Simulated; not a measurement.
**Run report: AlNH6O, molecular dynamics (part 1 of 3)**

The run: molecular dynamics of AlNH6O. Method and program: RKS revPBE/def2-SVP.

It belongs to a series of runs on one base structure; here: dynamics from the highest image of the converged band. Figures and captions count atoms from 1; the log counts them from 0 in places.

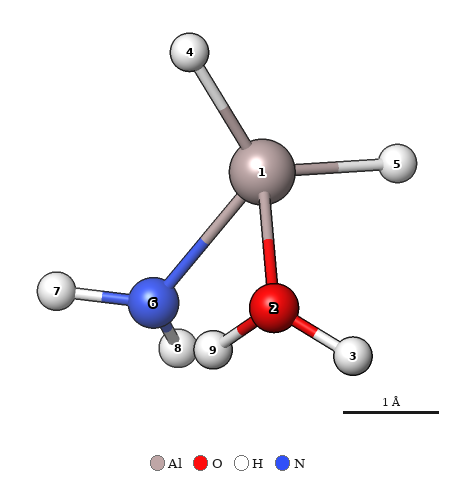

Figure 1. The starting structure (ball-and-stick view, seen at a tilt; atoms are numbered from 1 in the order of the input). Sticks mark near contacts.

## The input
```yaml
crystal:
  periodic: [false, false, false]
  atoms:
    - { symbol: Al, position_ang: [0.08585, 0.33807, 0.025625] }
    - { symbol: O, position_ang: [-0.165041, -0.038748, 1.962243] }
    - { symbol: H, position_ang: [-1.040618, -0.331577, 2.277902] }
    - { symbol: H, position_ang: [1.506218, -0.236525, -0.439284] }
    - { symbol: H, position_ang: [-1.303271, 0.017594, -0.720553] }
    - { symbol: "N", position_ang: [0.135541, 2.100678, 0.809004] }
    - { symbol: H, position_ang: [1.017144, 2.6267, 0.857971] }
    - { symbol: H, position_ang: [-0.608961, 2.77616, 0.595696] }
    - { symbol: H, position_ang: [-0.129462, 1.07315, 1.900696] }
basis:
  gaussian: { orbitals: def2-SVP }
hamiltonian:
  xc: revpbe
md:
  timestep: 0.5
  n_steps: 200
  ensemble: nve
  temperature: 300.0
  initial_velocities: maxwell_boltzmann
  seed: 8940
```

Run on 1 thread of Arm Neoverse V1, 24 GiB of memory available, shared host.

Run as:
```bash
dft run input.yaml --threads 1 --pin off --max-ram 2048MiB --backend cpu --events-out ev --progress --plain --runs-dir out
```

## What the program printed
```
Engine: dft, aarch64-unknown-linux-gnu
Functional definition: revPBE
  parameter kappa = 1.245
  parameter beta = 0.06672455060314922
  exchange = pbe_x(kappa = kappa, mu = beta*pi^2/3)
  correlation = pbe_c(beta = beta)
856 factors; their error is unknown
mean field evaluation 1: about -10215.4076 eV, gradient 7.2e1 eV
mean field evaluation 2: about -10181.8952 eV, gradient 1.3e2 eV
mean field evaluation 4: about -10225.3231 eV, gradient 8.5e0 eV
mean field evaluation 8: about -10225.4674 eV, gradient 2.3e-1 eV
mean field evaluation 16: about -10225.4297 eV, gradient 4.8e-5 eV
mean field -10225.42965332 eV, -375.7776087145 hartree, gradient 4.8e-5 eV, S^2 0.000000; 0 other end points of the search recorded, 0 dependent functions left out
the calculation of the forces begins
reference -10225.42970121 eV, -375.7776104742 hartree; 17, 17 occupied and 59, 59 virtual orbitals, 856 factors
md step     0: t =     0.00 fs  T =   300.0 K  F+E_penalty+E_count = -10225.42965332 eV  E_kin = 0.271446 eV  conserved = -10225.15820733 eV  (25 SCF iters)
these checks for a lower state are left out or cut short: starts, cluster_reference, orbital_swaps, neighbouring_geometries, increment
856 factors; their error is unknown
mean field -10225.42439055 eV, -375.7774153112 hartree, gradient 6.5e-6 eV, S^2 0.000000; 0 other end points of the search recorded, 0 dependent functions left out
the calculation of the forces begins
reference -10225.42443848 eV, -375.7774170725 hartree; 17, 17 occupied and 59, 59 virtual orbitals, 856 factors
md step     1: t =     0.50 fs  T =   294.4 K  F+E_penalty+E_count = -10225.42439055 eV  E_kin = 0.266338 eV  conserved = -10225.15805256 eV  (28 SCF iters)
[... from here on the SCF iterations and repeated set-up lines of each step are left out, up to the last step ...]
md step     2: t =     1.00 fs  T =   279.5 K  F+E_penalty+E_count = -10225.41068792 eV  E_kin = 0.252940 eV  conserved = -10225.15774811 eV  (28 SCF iters)
md step     3: t =     1.50 fs  T =   260.5 K  F+E_penalty+E_count = -10225.39317192 eV  E_kin = 0.235750 eV  conserved = -10225.15742197 eV  (30 SCF iters)
md step     4: t =     2.00 fs  T =   242.8 K  F+E_penalty+E_count = -10225.37689939 eV  E_kin = 0.219715 eV  conserved = -10225.15718448 eV  (29 SCF iters)
md step     5: t =     2.50 fs  T =   230.4 K  F+E_penalty+E_count = -10225.36560094 eV  E_kin = 0.208500 eV  conserved = -10225.15710062 eV  (28 SCF iters)
md step     6: t =     3.00 fs  T =   224.8 K  F+E_penalty+E_count = -10225.36062324 eV  E_kin = 0.203442 eV  conserved = -10225.15718120 eV  (29 SCF iters)
md step     7: t =     3.50 fs  T =   224.7 K  F+E_penalty+E_count = -10225.36072846 eV  E_kin = 0.203338 eV  conserved = -10225.15739021 eV  (30 SCF iters)
md step     8: t =     4.00 fs  T =   226.6 K  F+E_penalty+E_count = -10225.36265421 eV  E_kin = 0.204995 eV  conserved = -10225.15765963 eV  (30 SCF iters)
md step     9: t =     4.50 fs  T =   225.8 K  F+E_penalty+E_count = -10225.36220857 eV  E_kin = 0.204305 eV  conserved = -10225.15790317 eV  (30 SCF iters)
md step    10: t =     5.00 fs  T =   218.4 K  F+E_penalty+E_count = -10225.35567251 eV  E_kin = 0.197645 eV  conserved = -10225.15802733 eV  (29 SCF iters)
md step    11: t =     5.50 fs  T =   202.6 K  F+E_penalty+E_count = -10225.34127903 eV  E_kin = 0.183323 eV  conserved = -10225.15795594 eV  (28 SCF iters)
md step    12: t =     6.00 fs  T =   179.8 K  F+E_penalty+E_count = -10225.32035130 eV  E_kin = 0.162675 eV  conserved = -10225.15767595 eV  (29 SCF iters)
md step    13: t =     6.50 fs  T =   154.9 K  F+E_penalty+E_count = -10225.29739809 eV  E_kin = 0.140114 eV  conserved = -10225.15728399 eV  (30 SCF iters)
md step    14: t =     7.00 fs  T =   134.3 K  F+E_penalty+E_count = -10225.27853551 eV  E_kin = 0.121561 eV  conserved = -10225.15697453 eV  (30 SCF iters)
md step    15: t =     7.50 fs  T =   123.3 K  F+E_penalty+E_count = -10225.26851582 eV  E_kin = 0.111586 eV  conserved = -10225.15692995 eV  (31 SCF iters)
md step    16: t =     8.00 fs  T =   122.5 K  F+E_penalty+E_count = -10225.26801186 eV  E_kin = 0.110829 eV  conserved = -10225.15718302 eV  (31 SCF iters)
md step    17: t =     8.50 fs  T =   127.7 K  F+E_penalty+E_count = -10225.27314404 eV  E_kin = 0.115560 eV  conserved = -10225.15758371 eV  (27 SCF iters)
md step    18: t =     9.00 fs  T =   132.4 K  F+E_penalty+E_count = -10225.27771781 eV  E_kin = 0.119809 eV  conserved = -10225.15790920 eV  (30 SCF iters)
md step    19: t =     9.50 fs  T =   131.1 K  F+E_penalty+E_count = -10225.27659063 eV  E_kin = 0.118583 eV  conserved = -10225.15800805 eV  (30 SCF iters)
md step    20: t =    10.00 fs  T =   121.8 K  F+E_penalty+E_count = -10225.26804308 eV  E_kin = 0.110180 eV  conserved = -10225.15786283 eV  (30 SCF iters)
md step    21: t =    10.50 fs  T =   106.7 K  F+E_penalty+E_count = -10225.25414510 eV  E_kin = 0.096583 eV  conserved = -10225.15756188 eV  (29 SCF iters)
md step    22: t =    11.00 fs  T =    90.9 K  F+E_penalty+E_count = -10225.23946187 eV  E_kin = 0.082227 eV  conserved = -10225.15723484 eV  (30 SCF iters)
md step    23: t =    11.50 fs  T =    79.6 K  F+E_penalty+E_count = -10225.22905317 eV  E_kin = 0.072057 eV  conserved = -10225.15699656 eV  (30 SCF iters)
md step    24: t =    12.00 fs  T =    77.1 K  F+E_penalty+E_count = -10225.22665506 eV  E_kin = 0.069742 eV  conserved = -10225.15691334 eV  (30 SCF iters)
md step    25: t =    12.50 fs  T =    84.7 K  F+E_penalty+E_count = -10225.23359957 eV  E_kin = 0.076605 eV  conserved = -10225.15699430 eV  (30 SCF iters)
md step    26: t =    13.00 fs  T =   101.1 K  F+E_penalty+E_count = -10225.24864063 eV  E_kin = 0.091439 eV  conserved = -10225.15720148 eV  (29 SCF iters)
md step    27: t =    13.50 fs  T =   122.8 K  F+E_penalty+E_count = -10225.26854555 eV  E_kin = 0.111077 eV  conserved = -10225.15746850 eV  (29 SCF iters)
md step    28: t =    14.00 fs  T =   145.3 K  F+E_penalty+E_count = -10225.28917194 eV  E_kin = 0.131457 eV  conserved = -10225.15771455 eV  (29 SCF iters)
md step    29: t =    14.50 fs  T =   164.6 K  F+E_penalty+E_count = -10225.30679215 eV  E_kin = 0.148940 eV  conserved = -10225.15785240 eV  (29 SCF iters)
md step    30: t =    15.00 fs  T =   178.7 K  F+E_penalty+E_count = -10225.31947585 eV  E_kin = 0.161666 eV  conserved = -10225.15781009 eV  (29 SCF iters)
md step    31: t =    15.50 fs  T =   188.5 K  F+E_penalty+E_count = -10225.32817011 eV  E_kin = 0.170597 eV  conserved = -10225.15757293 eV  (29 SCF iters)
md step    32: t =    16.00 fs  T =   198.5 K  F+E_penalty+E_count = -10225.33681500 eV  E_kin = 0.179582 eV  conserved = -10225.15723311 eV  (29 SCF iters)
md step    33: t =    16.50 fs  T =   214.2 K  F+E_penalty+E_count = -10225.35082623 eV  E_kin = 0.193842 eV  conserved = -10225.15698375 eV  (29 SCF iters)
md step    34: t =    17.00 fs  T =   240.0 K  F+E_penalty+E_count = -10225.37413938 eV  E_kin = 0.217126 eV  conserved = -10225.15701379 eV  (29 SCF iters)
md step    35: t =    17.50 fs  T =   275.3 K  F+E_penalty+E_count = -10225.40641627 eV  E_kin = 0.249053 eV  conserved = -10225.15736283 eV  (29 SCF iters)
md step    36: t =    18.00 fs  T =   314.6 K  F+E_penalty+E_count = -10225.44250294 eV  E_kin = 0.284629 eV  conserved = -10225.15787418 eV  (26 SCF iters)
md step    37: t =    18.50 fs  T =   349.8 K  F+E_penalty+E_count = -10225.47478496 eV  E_kin = 0.316485 eV  conserved = -10225.15830015 eV  (28 SCF iters)
md step    38: t =    19.00 fs  T =   374.1 K  F+E_penalty+E_count = -10225.49691987 eV  E_kin = 0.338464 eV  conserved = -10225.15845604 eV  (28 SCF iters)
md step    39: t =    19.50 fs  T =   385.0 K  F+E_penalty+E_count = -10225.50667721 eV  E_kin = 0.348377 eV  conserved = -10225.15830014 eV  (28 SCF iters)
md step    40: t =    20.00 fs  T =   385.4 K  F+E_penalty+E_count = -10225.50661947 eV  E_kin = 0.348696 eV  conserved = -10225.15792330 eV  (28 SCF iters)
md step    41: t =    20.50 fs  T =   381.5 K  F+E_penalty+E_count = -10225.50272165 eV  E_kin = 0.345229 eV  conserved = -10225.15749266 eV  (28 SCF iters)
md step    42: t =    21.00 fs  T =   380.8 K  F+E_penalty+E_count = -10225.50177662 eV  E_kin = 0.344590 eV  conserved = -10225.15718662 eV  (27 SCF iters)
md step    43: t =    21.50 fs  T =   388.5 K  F+E_penalty+E_count = -10225.50863245 eV  E_kin = 0.351503 eV  conserved = -10225.15712937 eV  (28 SCF iters)
md step    44: t =    22.00 fs  T =   405.5 K  F+E_penalty+E_count = -10225.52428628 eV  E_kin = 0.366944 eV  conserved = -10225.15734179 eV  (28 SCF iters)
md step    45: t =    22.50 fs  T =   428.6 K  F+E_penalty+E_count = -10225.54556975 eV  E_kin = 0.387835 eV  conserved = -10225.15773488 eV  (28 SCF iters)
md step    46: t =    23.00 fs  T =   451.3 K  F+E_penalty+E_count = -10225.56650923 eV  E_kin = 0.408356 eV  conserved = -10225.15815350 eV  (28 SCF iters)
md step    47: t =    23.50 fs  T =   466.7 K  F+E_penalty+E_count = -10225.58070804 eV  E_kin = 0.422265 eV  conserved = -10225.15844261 eV  (28 SCF iters)
md step    48: t =    24.00 fs  T =   470.0 K  F+E_penalty+E_count = -10225.58376136 eV  E_kin = 0.425264 eV  conserved = -10225.15849737 eV  (28 SCF iters)
md step    49: t =    24.50 fs  T =   460.5 K  F+E_penalty+E_count = -10225.57491741 eV  E_kin = 0.416631 eV  conserved = -10225.15828600 eV  (28 SCF iters)
md step    50: t =    25.00 fs  T =   441.8 K  F+E_penalty+E_count = -10225.55758171 eV  E_kin = 0.399722 eV  conserved = -10225.15785981 eV  (28 SCF iters)
md step    51: t =    25.50 fs  T =   421.2 K  F+E_penalty+E_count = -10225.53848612 eV  E_kin = 0.381132 eV  conserved = -10225.15735386 eV  (28 SCF iters)
md step    52: t =    26.00 fs  T =   407.4 K  F+E_penalty+E_count = -10225.52554771 eV  E_kin = 0.368592 eV  conserved = -10225.15695586 eV  (28 SCF iters)
md step    53: t =    26.50 fs  T =   406.9 K  F+E_penalty+E_count = -10225.52496393 eV  E_kin = 0.368139 eV  conserved = -10225.15682467 eV  (28 SCF iters)
md step    54: t =    27.00 fs  T =   422.0 K  F+E_penalty+E_count = -10225.53879604 eV  E_kin = 0.381797 eV  conserved = -10225.15699890 eV  (28 SCF iters)
md step    55: t =    27.50 fs  T =   449.8 K  F+E_penalty+E_count = -10225.56437819 eV  E_kin = 0.407003 eV  conserved = -10225.15737522 eV  (26 SCF iters)
md step    56: t =    28.00 fs  T =   484.2 K  F+E_penalty+E_count = -10225.59587480 eV  E_kin = 0.438097 eV  conserved = -10225.15777821 eV  (28 SCF iters)
md step    57: t =    28.50 fs  T =   518.2 K  F+E_penalty+E_count = -10225.62696626 eV  E_kin = 0.468905 eV  conserved = -10225.15806078 eV  (28 SCF iters)
md step    58: t =    29.00 fs  T =   547.1 K  F+E_penalty+E_count = -10225.65316781 eV  E_kin = 0.495008 eV  conserved = -10225.15815977 eV  (28 SCF iters)
md step    59: t =    29.50 fs  T =   569.0 K  F+E_penalty+E_count = -10225.67290007 eV  E_kin = 0.514811 eV  conserved = -10225.15808891 eV  (28 SCF iters)
md step    60: t =    30.00 fs  T =   585.1 K  F+E_penalty+E_count = -10225.68734299 eV  E_kin = 0.529441 eV  conserved = -10225.15790189 eV  (28 SCF iters)
md step    61: t =    30.50 fs  T =   598.9 K  F+E_penalty+E_count = -10225.69959782 eV  E_kin = 0.541937 eV  conserved = -10225.15766125 eV  (26 SCF iters)
md step    62: t =    31.00 fs  T =   614.7 K  F+E_penalty+E_count = -10225.71363207 eV  E_kin = 0.556199 eV  conserved = -10225.15743339 eV  (27 SCF iters)
md step    63: t =    31.50 fs  T =   636.4 K  F+E_penalty+E_count = -10225.73313329 eV  E_kin = 0.575834 eV  conserved = -10225.15729977 eV  (27 SCF iters)
md step    64: t =    32.00 fs  T =   666.2 K  F+E_penalty+E_count = -10225.76018294 eV  E_kin = 0.602835 eV  conserved = -10225.15734746 eV  (27 SCF iters)
md step    65: t =    32.50 fs  T =   703.3 K  F+E_penalty+E_count = -10225.79395158 eV  E_kin = 0.636335 eV  conserved = -10225.15761678 eV  (26 SCF iters)
md step    66: t =    33.00 fs  T =   742.9 K  F+E_penalty+E_count = -10225.83018801 eV  E_kin = 0.672147 eV  conserved = -10225.15804109 eV  (27 SCF iters)
md step    67: t =    33.50 fs  T =   777.9 K  F+E_penalty+E_count = -10225.86230704 eV  E_kin = 0.703853 eV  conserved = -10225.15845362 eV  (27 SCF iters)
md step    68: t =    34.00 fs  T =   801.6 K  F+E_penalty+E_count = -10225.88395052 eV  E_kin = 0.725283 eV  conserved = -10225.15866745 eV  (26 SCF iters)
md step    69: t =    34.50 fs  T =   810.4 K  F+E_penalty+E_count = -10225.89181341 eV  E_kin = 0.733235 eV  conserved = -10225.15857797 eV  (27 SCF iters)
md step    70: t =    35.00 fs  T =   805.7 K  F+E_penalty+E_count = -10225.88721881 eV  E_kin = 0.728997 eV  conserved = -10225.15822231 eV  (27 SCF iters)
md step    71: t =    35.50 fs  T =   793.3 K  F+E_penalty+E_count = -10225.87553502 eV  E_kin = 0.717765 eV  conserved = -10225.15777021 eV  (28 SCF iters)
md step    72: t =    36.00 fs  T =   780.4 K  F+E_penalty+E_count = -10225.86359098 eV  E_kin = 0.706151 eV  conserved = -10225.15744042 eV  (28 SCF iters)
md step    73: t =    36.50 fs  T =   772.5 K  F+E_penalty+E_count = -10225.85638469 eV  E_kin = 0.699012 eV  conserved = -10225.15737298 eV  (28 SCF iters)
md step    74: t =    37.00 fs  T =   770.8 K  F+E_penalty+E_count = -10225.85498107 eV  E_kin = 0.697436 eV  conserved = -10225.15754490 eV  (28 SCF iters)
md step    75: t =    37.50 fs  T =   772.5 K  F+E_penalty+E_count = -10225.85682118 eV  E_kin = 0.699018 eV  conserved = -10225.15780319 eV  (26 SCF iters)
md step    76: t =    38.00 fs  T =   773.6 K  F+E_penalty+E_count = -10225.85797296 eV  E_kin = 0.699989 eV  conserved = -10225.15798413 eV  (28 SCF iters)
md step    77: t =    38.50 fs  T =   771.0 K  F+E_penalty+E_count = -10225.85560152 eV  E_kin = 0.697587 eV  conserved = -10225.15801467 eV  (28 SCF iters)
md step    78: t =    39.00 fs  T =   763.9 K  F+E_penalty+E_count = -10225.84914346 eV  E_kin = 0.691213 eV  conserved = -10225.15793084 eV  (28 SCF iters)
md step    79: t =    39.50 fs  T =   753.8 K  F+E_penalty+E_count = -10225.83985835 eV  E_kin = 0.682035 eV  conserved = -10225.15782376 eV  (27 SCF iters)
md step    80: t =    40.00 fs  T =   742.4 K  F+E_penalty+E_count = -10225.82952683 eV  E_kin = 0.671768 eV  conserved = -10225.15775899 eV  (27 SCF iters)
md step    81: t =    40.50 fs  T =   731.4 K  F+E_penalty+E_count = -10225.81947338 eV  E_kin = 0.661749 eV  conserved = -10225.15772465 eV  (27 SCF iters)
md step    82: t =    41.00 fs  T =   721.7 K  F+E_penalty+E_count = -10225.81067218 eV  E_kin = 0.653021 eV  conserved = -10225.15765138 eV  (27 SCF iters)
md step    83: t =    41.50 fs  T =   715.2 K  F+E_penalty+E_count = -10225.80462872 eV  E_kin = 0.647123 eV  conserved = -10225.15750533 eV  (27 SCF iters)
md step    84: t =    42.00 fs  T =   714.3 K  F+E_penalty+E_count = -10225.80371300 eV  E_kin = 0.646338 eV  conserved = -10225.15737460 eV  (27 SCF iters)
md step    85: t =    42.50 fs  T =   721.0 K  F+E_penalty+E_count = -10225.80981155 eV  E_kin = 0.652386 eV  conserved = -10225.15742573 eV  (27 SCF iters)
md step    86: t =    43.00 fs  T =   734.2 K  F+E_penalty+E_count = -10225.82201292 eV  E_kin = 0.664288 eV  conserved = -10225.15772518 eV  (27 SCF iters)
md step    87: t =    43.50 fs  T =   749.0 K  F+E_penalty+E_count = -10225.83583927 eV  E_kin = 0.677728 eV  conserved = -10225.15811173 eV  (27 SCF iters)
md step    88: t =    44.00 fs  T =   759.7 K  F+E_penalty+E_count = -10225.84569231 eV  E_kin = 0.687386 eV  conserved = -10225.15830640 eV  (28 SCF iters)
md step    89: t =    44.50 fs  T =   763.4 K  F+E_penalty+E_count = -10225.84887946 eV  E_kin = 0.690707 eV  conserved = -10225.15817197 eV  (27 SCF iters)
md step    90: t =    45.00 fs  T =   762.2 K  F+E_penalty+E_count = -10225.84754418 eV  E_kin = 0.689698 eV  conserved = -10225.15784625 eV  (27 SCF iters)
md step    91: t =    45.50 fs  T =   761.5 K  F+E_penalty+E_count = -10225.84663483 eV  E_kin = 0.689027 eV  conserved = -10225.15760735 eV  (27 SCF iters)
md step    92: t =    46.00 fs  T =   765.1 K  F+E_penalty+E_count = -10225.84985254 eV  E_kin = 0.692239 eV  conserved = -10225.15761384 eV  (27 SCF iters)
md step    93: t =    46.50 fs  T =   773.1 K  F+E_penalty+E_count = -10225.85728170 eV  E_kin = 0.699493 eV  conserved = -10225.15778920 eV  (27 SCF iters)
md step    94: t =    47.00 fs  T =   783.0 K  F+E_penalty+E_count = -10225.86641040 eV  E_kin = 0.708473 eV  conserved = -10225.15793715 eV  (27 SCF iters)
md step    95: t =    47.50 fs  T =   792.5 K  F+E_penalty+E_count = -10225.87496700 eV  E_kin = 0.717038 eV  conserved = -10225.15792941 eV  (25 SCF iters)
md step    96: t =    48.00 fs  T =   801.3 K  F+E_penalty+E_count = -10225.88285980 eV  E_kin = 0.725071 eV  conserved = -10225.15778861 eV  (27 SCF iters)
md step    97: t =    48.50 fs  T =   811.5 K  F+E_penalty+E_count = -10225.89192171 eV  E_kin = 0.734281 eV  conserved = -10225.15764058 eV  (27 SCF iters)
md step    98: t =    49.00 fs  T =   825.0 K  F+E_penalty+E_count = -10225.90408321 eV  E_kin = 0.746472 eV  conserved = -10225.15761116 eV  (26 SCF iters)
md step    99: t =    49.50 fs  T =   841.9 K  F+E_penalty+E_count = -10225.91949608 eV  E_kin = 0.761755 eV  conserved = -10225.15774146 eV  (27 SCF iters)
md step   100: t =    50.00 fs  T =   859.8 K  F+E_penalty+E_count = -10225.93590549 eV  E_kin = 0.777944 eV  conserved = -10225.15796136 eV  (27 SCF iters)
md step   101: t =    50.50 fs  T =   874.8 K  F+E_penalty+E_count = -10225.94968176 eV  E_kin = 0.791547 eV  conserved = -10225.15813498 eV  (27 SCF iters)
md step   102: t =    51.00 fs  T =   883.8 K  F+E_penalty+E_count = -10225.95783608 eV  E_kin = 0.799679 eV  conserved = -10225.15815703 eV  (27 SCF iters)
md step   103: t =    51.50 fs  T =   885.9 K  F+E_penalty+E_count = -10225.95959826 eV  E_kin = 0.801559 eV  conserved = -10225.15803970 eV  (27 SCF iters)
md step   104: t =    52.00 fs  T =   882.4 K  F+E_penalty+E_count = -10225.95630280 eV  E_kin = 0.798392 eV  conserved = -10225.15791097 eV  (27 SCF iters)
md step   105: t =    52.50 fs  T =   875.0 K  F+E_penalty+E_count = -10225.94963119 eV  E_kin = 0.791733 eV  conserved = -10225.15789769 eV  (27 SCF iters)
md step   106: t =    53.00 fs  T =   864.1 K  F+E_penalty+E_count = -10225.93987044 eV  E_kin = 0.781880 eV  conserved = -10225.15799047 eV  (27 SCF iters)
```

Cost: the revPBE/def2-SVP dynamics run behind this (9 atoms in its input) took 6.5 min of wall time on one thread of Arm Neoverse V1. The machine was shared, and the program was a development build.
